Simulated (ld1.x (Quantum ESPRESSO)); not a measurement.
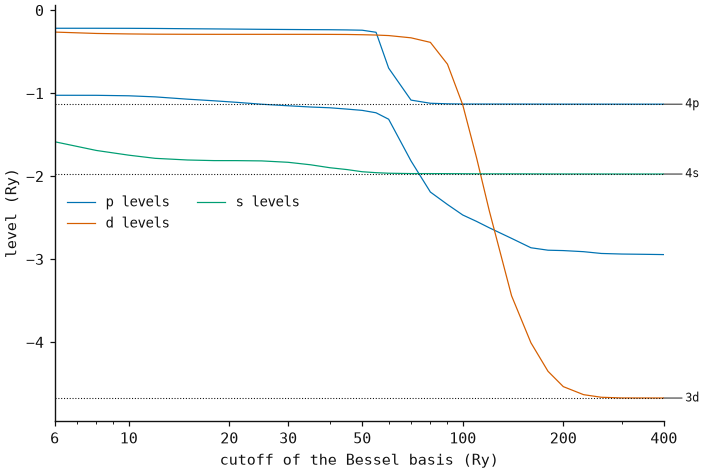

*The pseudo-atom Hamiltonian at the reference potential is diagonalised in spherical Bessel functions (20 bohr box) up to the cutoff. Curves: the lowest levels of each channel that holds a bound state. Dotted lines: the all-electron valence levels.*

- Ghost states: ghost state below the valence levels: p at -40.1 eV. A ghost is a state of the pseudo-atom that lies below a valence level of its channel, or is bound in a channel without one, and matches no all-electron valence level; bound levels above the valence ones can be real empty states. In Ry: p -2.95.
- All-electron valence levels: 4p: -1.13 Ry; 3d: -4.7 Ry; 4s: -1.98 Ry.
- Onset of the ghost: the lowest p curve lies clearly below the lowest valence level of its channel from about 55 Ry on and ends at -2.95 Ry. A test at a low cutoff would miss it.

# Pseudopotential generation for Se (part 1 of 2)

System: selenium (Se, Z = 34), core [Ar], reference valence 3d10 4s2 4p3 (an ion of charge +1), valence charge 16.
Method: TM potential, PBEsol, scalar-relativistic, made with ld1.x (Quantum ESPRESSO) 7.5.

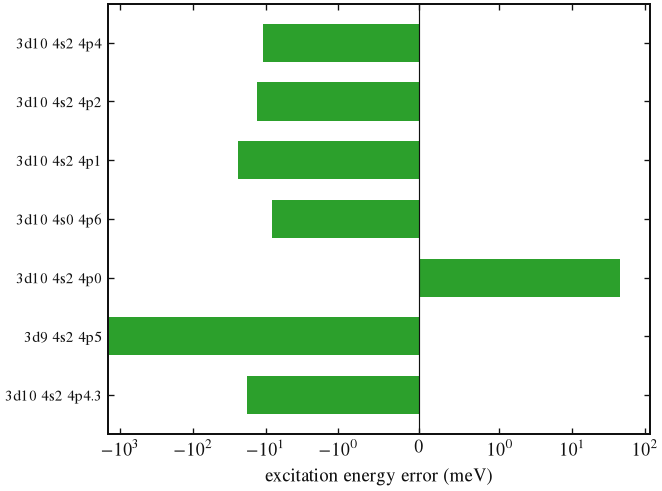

*Errors, all-electron minus pseudo, of the energies of valence configurations relative to the unpolarised reference 3d10 4s2 4p3.*

- Worst configuration: 3d9 4s2 4p5 (neutral): the error is -1418 meV on an all-electron energy of +40.82 eV relative to the reference, or 3.5 %.
- Configurations within 10 meV and within 50 meV: 1 and 6 of 7.
- Errors in meV: 3d10 4s2 4p4: -11; 3d10 4s2 4p2: -13; 3d10 4s2 4p1: -24; 3d10 4s0 4p6: -8.1; 3d10 4s2 4p0: +45; 3d9 4s2 4p5: -1418; 3d10 4s2 4p4.3: -18. The potential isn't sound: its ghost test gives ghost state below the valence levels: p at -40.1 eV.

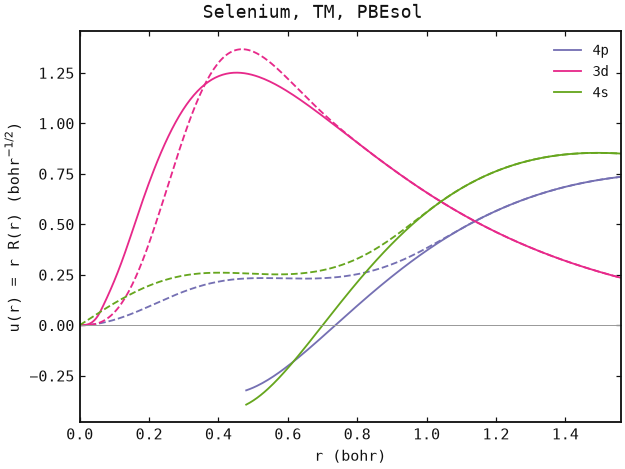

*All-electron valence functions (solid) with their pseudo partners (dashed). The innermost oscillations of some all-electron curves aren't drawn. Reference configuration 3d10 4s2 4p3.*

- Matching radii: 4p at 1.20 bohr; 3d at 0.90 bohr; 4s at 1.10 bohr. The curves merge smoothly, so the plot gives these only roughly.
- Nodes of the pseudo-waves: 4p has no node; 3d has no node; 4s has no node.

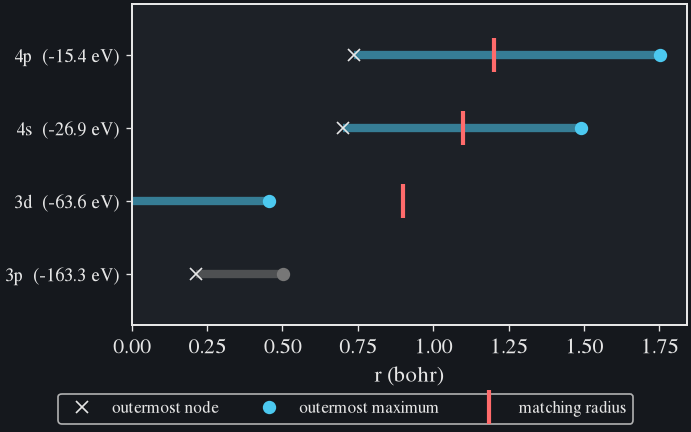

*Outer shells of the all-electron reference atom: each bar runs from the outermost node (or the nucleus) to the outermost maximum of u(r); the tick is the radius chosen for the pseudo-wave. Shells without a tick have no pseudo-wave of their own. Levels, nodes and maxima are from ld1.x, scalar-relativistic.*

- Radii against the shells: 3d: 0.90 bohr, outside the maximum; 4s: 1.10 bohr, between node and maximum; 4p: 1.20 bohr, between node and maximum.

Input and output of the run follow.

### Input file
```
 &input
   title='Se', zed=34., rel=1, dft='PBESOL', iswitch=3,
   config='[Ar] 3d10 4s2 4p3',
   nld=3, rlderiv=1.30, eminld=-7.0, emaxld=5.0, deld=0.02
 /
 &inputp
   pseudotype=2, tm=.true., lloc=0,
   nlcc=.true., new_core_ps=.true.,
   file_pseudopw='Se.UPF', file_wfcaegen='ae.wfc', file_wfcncgen='nc.wfc', file_beta='beta', file_chi='chi'
 /
3
4P  2  1   3.00   0.00  1.20  1.20  0.0
3D  3  2  10.00   0.00  0.90  0.90  0.0
4S  1  0   2.00   0.00  1.10  1.10  0.0
 &test
   configts(1)='3d10 4s2 4p3'
 /
```

### Input of the test run
```
 &input
   title='Se', zed=34., rel=1, dft='PBESOL', iswitch=2,
   config='[Ar] 3d10 4s2 4p3'
 /
 &test
   file_pseudo='Se.UPF', nconf=8,
   configts(1)='3d10 4s2 4p3',
   configts(2)='3d10 4s2 4p4',
   configts(3)='3d10 4s2 4p2',
   configts(4)='3d10 4s2 4p1',
   configts(5)='3d10 4s0 4p6',
   configts(6)='3d10 4s2 4p0',
   configts(7)='3d9 4s2 4p5',
   configts(8)='3d10 4s2 4p4.3'
 /
```

Launched with:
```bash
ld1.x < Se.in > Se.out
```

### Log
```
     Program LD1 v.7.5
     --------------------------- All-electron run ----------------------------

     Se
     scalar relativistic calculation

     atomic number is 34.00
     dft =PBESOL   lsd =0 sic =0 latt =0  beta=0.20 tr2=1.0E-14
     Exchange-correlation= PBESOL
                           (   1   4  10   8   0   0   0)
     mesh =1211 r(mesh) =  99.34906 a.u. xmin = -7.00 dx = 0.01250
     1 Ry =  13.60569312 eV, c = 137.03599908

     n l     nl                  e(Ry)          e(Ha)          e(eV)
     1 0     1S 1( 2.00)      -919.1727      -459.5864    -12505.9821
     2 0     2S 1( 2.00)      -118.8117       -59.4059     -1616.5160
     2 1     2P 1( 6.00)      -104.6254       -52.3127     -1423.5015
     3 0     3S 1( 2.00)       -16.4344        -8.2172      -223.6010
     3 1     3P 1( 6.00)       -11.9997        -5.9998      -163.2639
     3 2     3D 1(10.00)        -4.6752        -2.3376       -63.6098
     4 0     4S 1( 2.00)        -1.9753        -0.9877       -26.8760
     4 1     4P 1( 3.00)        -1.1332        -0.5666       -15.4177

     final scf error:  7.1E-15 reached in  41 iterations

     Etot =   -4855.808946 Ry,   -2427.904473 Ha,  -66066.646386 eV

     Ekin =    4954.611850 Ry,    2477.305925 Ha,   67410.928380 eV
     Encl =  -11685.462418 Ry,   -5842.731209 Ha, -158988.815655 eV
     Eh   =    2046.684112 Ry,    1023.342056 Ha,   27846.555942 eV
     Exc  =    -171.642491 Ry,     -85.821245 Ha,   -2335.315054 eV

     normalization and overlap integrals

     s(1S/1S) =  1.000000  <r> =   0.0441  <r2> =    0.0026  r(max) =   0.0287
     s(2S/2S) =  1.000000  <r> =   0.1961  <r2> =    0.0453  r(max) =   0.1651
     s(2P/2P) =  1.000000  <r> =   0.1712  <r2> =    0.0359  r(max) =   0.1318
     s(3S/3S) =  1.000000  <r> =   0.5745  <r2> =    0.3800  r(max) =   0.5021
     s(3P/3P) =  1.000000  <r> =   0.5898  <r2> =    0.4083  r(max) =   0.5021
     s(3D/3D) =  1.000000  <r> =   0.6301  <r2> =    0.4965  r(max) =   0.4544
     s(4S/4S) =  1.000000  <r> =   1.7440  <r2> =    3.4738  r(max) =   1.4898
     s(4P/4P) =  1.000000  <r> =   2.1154  <r2> =    5.1819  r(max) =   1.7527

     ------------------------ End of All-electron run ------------------------

     --------------------- Generating NC pseudopotential ---------------------

      Generating local pot.: lloc=0, matching radius rcloc =   1.1000

      Computing core charge for nlcc:

       r > 0.26 : true rho core
      Core charge pseudized with two Bessel functions
      Integrated core pseudo-charge :  15.37

      Wfc   4P  rcut= 1.190  Using Troullier-Martins method

      Wfc   3D  rcut= 0.904  Using Troullier-Martins method

     ------------------- End of pseudopotential generation -------------------

     --------------------------- All-electron run ----------------------------

     Se
     scalar relativistic calculation

     atomic number is 34.00
     dft =PBESOL   lsd =0 sic =0 latt =0  beta=0.20 tr2=1.0E-14
     Exchange-correlation= PBESOL
                           (   1   4  10   8   0   0   0)
     mesh =1211 r(mesh) =  99.34906 a.u. xmin = -7.00 dx = 0.01250
     1 Ry =  13.60569312 eV, c = 137.03599908

     n l     nl                  e(Ry)          e(Ha)          e(eV)
     1 0     1S 1( 2.00)      -919.1727      -459.5864    -12505.9821
     2 0     2S 1( 2.00)      -118.8117       -59.4059     -1616.5160
     2 1     2P 1( 6.00)      -104.6254       -52.3127     -1423.5015
     3 0     3S 1( 2.00)       -16.4344        -8.2172      -223.6010
     3 1     3P 1( 6.00)       -11.9997        -5.9998      -163.2639
     3 2     3D 1(10.00)        -4.6752        -2.3376       -63.6098
     4 0     4S 1( 2.00)        -1.9753        -0.9877       -26.8760
     4 1     4P 1( 3.00)        -1.1332        -0.5666       -15.4177

     final scf error:  7.1E-15 reached in  41 iterations

     Etot =   -4855.808946 Ry,   -2427.904473 Ha,  -66066.646386 eV

     Ekin =    4954.611850 Ry,    2477.305925 Ha,   67410.928380 eV
     Encl =  -11685.462418 Ry,   -5842.731209 Ha, -158988.815655 eV
     Eh   =    2046.684112 Ry,    1023.342056 Ha,   27846.555942 eV
     Exc  =    -171.642491 Ry,     -85.821245 Ha,   -2335.315054 eV

     normalization and overlap integrals

     s(1S/1S) =  1.000000  <r> =   0.0441  <r2> =    0.0026  r(max) =   0.0287
     s(2S/2S) =  1.000000  <r> =   0.1961  <r2> =    0.0453  r(max) =   0.1651
     s(2P/2P) =  1.000000  <r> =   0.1712  <r2> =    0.0359  r(max) =   0.1318
     s(3S/3S) =  1.000000  <r> =   0.5745  <r2> =    0.3800  r(max) =   0.5021
     s(3P/3P) =  1.000000  <r> =   0.5898  <r2> =    0.4083  r(max) =   0.5021
     s(3D/3D) =  1.000000  <r> =   0.6301  <r2> =    0.4965  r(max) =   0.4544
     s(4S/4S) =  1.000000  <r> =   1.7440  <r2> =    3.4738  r(max) =   1.4898
     s(4P/4P) =  1.000000  <r> =   2.1154  <r2> =    5.1819  r(max) =   1.7527

     ------------------------ End of All-electron run ------------------------

     Computing logarithmic derivative in   1.30657

       Warning: n=3, l=2 expected 0 nodes, found 1
       Setting wfc to zero for this iteration
       (This warning will only be printed once per wavefunction)

     Computing logarithmic derivative in   1.30657
     Computing the partial wave expansion
       no projector for channel:   0
     R is outside the sphere for l=    1 j= 0.00
     R is outside the sphere for l=    2 j= 0.00

     ---------------------- Testing the pseudopotential ----------------------

     Se
     scalar relativistic calculation

     atomic number is 34.00   valence charge is 16.00
     dft =PBESOL   lsd =0 sic =0 latt =0  beta=0.20 tr2=1.0E-14
     mesh =1211 r(mesh) =  99.34906 xmin = -7.00 dx = 0.01250

     n l     nl             e AE (Ry)        e PS (Ry)    De AE-PS (Ry)
     3 2     3D   1(10.00)       -4.67523       -4.67529        0.00006
     1 0     4S   1( 2.00)       -1.97535       -1.97533       -0.00002
     2 1     4P   1( 3.00)       -1.13318       -1.13315       -0.00003

     eps = 8.3E-15  iter = 16

     Etot =   -4855.808946 Ry,   -2427.904473 Ha,  -66066.646386 eV
     Etotps =  -336.744656 Ry,    -168.372328 Ha,   -4581.644452 eV

     Ekin =     326.521965 Ry,     163.260982 Ha,    4442.557653 eV
     Encl =    -401.527146 Ry,    -200.763573 Ha,   -5463.055130 eV
     Ehrt =     212.427480 Ry,     106.213740 Ha,    2890.223099 eV
     Ecxc =    -113.779563 Ry,     -56.889781 Ha,   -1548.049818 eV
     (Ecc =     -74.951827 Ry,     -37.475914 Ha,   -1019.771558 eV)
     Epseu=    -360.387392 Ry,    -180.193696 Ha,   -4903.320257 eV

     ---------------------- End of pseudopotential test ----------------------
```

### Output of the test run (extracts)
```
     ---------------------- Testing the pseudopotential ----------------------

     Se
     scalar relativistic calculation

     atomic number is 34.00   valence charge is 16.00
     dft =PBESOL   lsd =0 sic =0 latt =0  beta=0.20 tr2=1.0E-14
     mesh =1211 r(mesh) =  99.34906 xmin = -7.00 dx = 0.01250

     n l     nl             e AE (Ry)        e PS (Ry)    De AE-PS (Ry)
     3 2     3D   1(10.00)       -4.67523       -4.67529        0.00006
     1 0     4S   1( 2.00)       -1.97535       -1.97533       -0.00002
     2 1     4P   1( 3.00)       -1.13318       -1.13315       -0.00003

     eps = 8.1E-15  iter = 14

     Etot =   -4855.808946 Ry,   -2427.904473 Ha,  -66066.646386 eV
     Etotps =  -336.744654 Ry,    -168.372327 Ha,   -4581.644430 eV

     Ekin =     326.521965 Ry,     163.260983 Ha,    4442.557656 eV
     Encl =    -401.527146 Ry,    -200.763573 Ha,   -5463.055122 eV
     Ehrt =     212.427479 Ry,     106.213740 Ha,    2890.223091 eV
     Ecxc =    -113.779563 Ry,     -56.889781 Ha,   -1548.049816 eV
     (Ecc =     -74.951827 Ry,     -37.475914 Ha,   -1019.771558 eV)
     Epseu=    -360.387390 Ry,    -180.193695 Ha,   -4903.320238 eV

     ---------------------- End of pseudopotential test ----------------------

     ---------------------- Testing the pseudopotential ----------------------

     Se
     scalar relativistic calculation

     atomic number is 34.00   valence charge is 16.00
     dft =PBESOL   lsd =0 sic =0 latt =0  beta=0.20 tr2=1.0E-14
     mesh =1211 r(mesh) =  99.34906 xmin = -7.00 dx = 0.01250

     n l     nl             e AE (Ry)        e PS (Ry)    De AE-PS (Ry)
     3 2     3D   1(10.00)       -3.90422       -3.88904       -0.01519  !
     1 0     4S   1( 2.00)       -1.27091       -1.26835       -0.00256
     2 1     4P   1( 4.00)       -0.47848       -0.47683       -0.00166

     eps = 3.9E-15  iter = 16

     Etot =   -4856.606378 Ry,   -2428.303189 Ha,  -66077.495998 eV
     Etotps =  -337.541286 Ry,    -168.770643 Ha,   -4592.483149 eV
     dEtot_ae =      -0.797432 Ry
     dEtot_ps =      -0.796631 Ry,   Delta E=      -0.000801 Ry

     Ekin =     326.916472 Ry,     163.458236 Ha,    4447.925194 eV
     Encl =    -413.924029 Ry,    -206.962014 Ha,   -5631.723308 eV
     Ehrt =     224.177884 Ry,     112.088942 Ha,    3050.095498 eV
     Ecxc =    -114.389379 Ry,     -57.194690 Ha,   -1556.346791 eV
     (Ecc =     -74.951827 Ry,     -37.475914 Ha,   -1019.771558 eV)
     Epseu=    -360.322234 Ry,    -180.161117 Ha,   -4902.433742 eV

     ---------------------- End of pseudopotential test ----------------------

     ---------------------- Testing the pseudopotential ----------------------

     Se
     scalar relativistic calculation

     atomic number is 34.00   valence charge is 16.00
     dft =PBESOL   lsd =0 sic =0 latt =0  beta=0.20 tr2=1.0E-14
     mesh =1211 r(mesh) =  99.34906 xmin = -7.00 dx = 0.01250

     n l     nl             e AE (Ry)        e PS (Ry)    De AE-PS (Ry)
     3 2     3D   1(10.00)       -5.57281       -5.58071        0.00791  !
     1 0     4S   1( 2.00)       -2.76859       -2.77116        0.00257
     2 1     4P   1( 2.00)       -1.87353       -1.87471        0.00119

     eps = 2.2E-15  iter = 14

     Etot =   -4854.311980 Ry,   -2427.155990 Ha,  -66046.279128 eV
     Etotps =  -335.246717 Ry,    -167.623359 Ha,   -4561.263958 eV
     dEtot_ae =       1.496966 Ry
     dEtot_ps =       1.497937 Ry,   Delta E=      -0.000971 Ry

     Ekin =     325.945489 Ry,     162.972744 Ha,    4434.714294 eV
     Encl =    -387.216722 Ry,    -193.608361 Ha,   -5268.351896 eV
     Ehrt =     199.721603 Ry,      99.860801 Ha,    2717.350838 eV
     Ecxc =    -113.092647 Ry,     -56.546323 Ha,   -1538.703844 eV
     (Ecc =     -74.951827 Ry,     -37.475914 Ha,   -1019.771558 eV)
     Epseu=    -360.604440 Ry,    -180.302220 Ha,   -4906.273350 eV

     ---------------------- End of pseudopotential test ----------------------

     ---------------------- Testing the pseudopotential ----------------------

     Se
     scalar relativistic calculation

     atomic number is 34.00   valence charge is 16.00
     dft =PBESOL   lsd =0 sic =0 latt =0  beta=0.20 tr2=1.0E-14
     mesh =1211 r(mesh) =  99.34906 xmin = -7.00 dx = 0.01250

     n l     nl             e AE (Ry)        e PS (Ry)    De AE-PS (Ry)
     3 2     3D   1(10.00)       -6.57481       -6.57460       -0.00021
     1 0     4S   1( 2.00)       -3.62854       -3.63104        0.00250
     2 1     4P   1( 1.00)       -2.67908       -2.67779       -0.00129

     eps = 5.3E-16  iter = 14

     Etot =   -4852.040763 Ry,   -2426.020381 Ha,  -66015.377641 eV
     Etotps =  -332.974734 Ry,    -166.487367 Ha,   -4530.352050 eV
     dEtot_ae =       3.768183 Ry
     dEtot_ps =       3.769920 Ry,   Delta E=      -0.001737 Ry

     Ekin =     325.195217 Ry,     162.597609 Ha,    4424.506333 eV
     Encl =    -371.442750 Ry,    -185.721375 Ha,   -5053.736072 eV
     Ehrt =     186.636737 Ry,      93.318369 Ha,    2539.322169 eV
     Ecxc =    -112.379170 Ry,     -56.189585 Ha,   -1528.996504 eV
     (Ecc =     -74.951827 Ry,     -37.475914 Ha,   -1019.771558 eV)
     Epseu=    -360.984768 Ry,    -180.492384 Ha,   -4911.447976 eV

     ---------------------- End of pseudopotential test ----------------------

     ---------------------- Testing the pseudopotential ----------------------

     Se
     scalar relativistic calculation

     atomic number is 34.00   valence charge is 16.00
     dft =PBESOL   lsd =0 sic =0 latt =0  beta=0.20 tr2=1.0E-14
     mesh =1211 r(mesh) =  99.34906 xmin = -7.00 dx = 0.01250

     n l     nl             e AE (Ry)        e PS (Ry)    De AE-PS (Ry)
     3 2     3D   1(10.00)       -4.13259       -4.15618        0.02359  !
     1 0     4S   1( 0.00)       -1.38847       -1.39087        0.00240
     2 1     4P   1( 6.00)       -0.56610       -0.56710        0.00100

     eps = 1.5E-15  iter = 14

     Etot =   -4854.990904 Ry,   -2427.495452 Ha,  -66055.516356 eV
     Etotps =  -335.926013 Ry,    -167.963007 Ha,   -4570.506247 eV
     dEtot_ae =       0.818042 Ry
     dEtot_ps =       0.818641 Ry,   Delta E=      -0.000599 Ry

     Ekin =     329.157924 Ry,     164.578962 Ha,    4478.421701 eV
     Encl =    -410.048270 Ry,    -205.024135 Ha,   -5578.990927 eV
     Ehrt =     220.875063 Ry,     110.437531 Ha,    3005.158322 eV
     Ecxc =    -114.091703 Ry,     -57.045851 Ha,   -1552.296695 eV
     (Ecc =     -74.951827 Ry,     -37.475914 Ha,   -1019.771558 eV)
     Epseu=    -361.819027 Ry,    -180.909513 Ha,   -4922.798647 eV

     ---------------------- End of pseudopotential test ----------------------

     ---------------------- Testing the pseudopotential ----------------------

     Se
     scalar relativistic calculation

     atomic number is 34.00   valence charge is 16.00
     dft =PBESOL   lsd =0 sic =0 latt =0  beta=0.20 tr2=1.0E-14
     mesh =1211 r(mesh) =  99.34906 xmin = -7.00 dx = 0.01250

     n l     nl             e AE (Ry)        e PS (Ry)    De AE-PS (Ry)
     3 2     3D   1(10.00)       -7.66741       -7.63612       -0.03129  !
     1 0     4S   1( 2.00)       -4.53837       -4.53509       -0.00328
     2 1     4P   1( 0.00)       -3.53334       -3.52178       -0.01155  !

     eps = 1.8E-16  iter = 12

     Etot =   -4848.938396 Ry,   -2424.469198 Ha,  -65973.167787 eV
     Etotps =  -329.877443 Ry,    -164.938722 Ha,   -4488.211261 eV
     dEtot_ae =       6.870550 Ry
     dEtot_ps =       6.867211 Ry,   Delta E=       0.003339 Ry

     Ekin =     324.275454 Ry,     162.137727 Ha,    4411.992316 eV
     Encl =    -354.505900 Ry,    -177.252950 Ha,   -4823.298485 eV
     Ehrt =     173.567385 Ry,      86.783693 Ha,    2361.504577 eV
     Ecxc =    -111.684518 Ry,     -55.842259 Ha,   -1519.545282 eV
     (Ecc =     -74.951827 Ry,     -37.475914 Ha,   -1019.771558 eV)
     Epseu=    -361.529864 Ry,    -180.764932 Ha,   -4918.864387 eV

     ---------------------- End of pseudopotential test ----------------------
```

(Continued in part 2.) Outcome of the run: generated, with a ghost state; ld1.x warns of wrong node counts.

The calculation behind this took 2.1 s of wall time on one thread (processor not recorded).
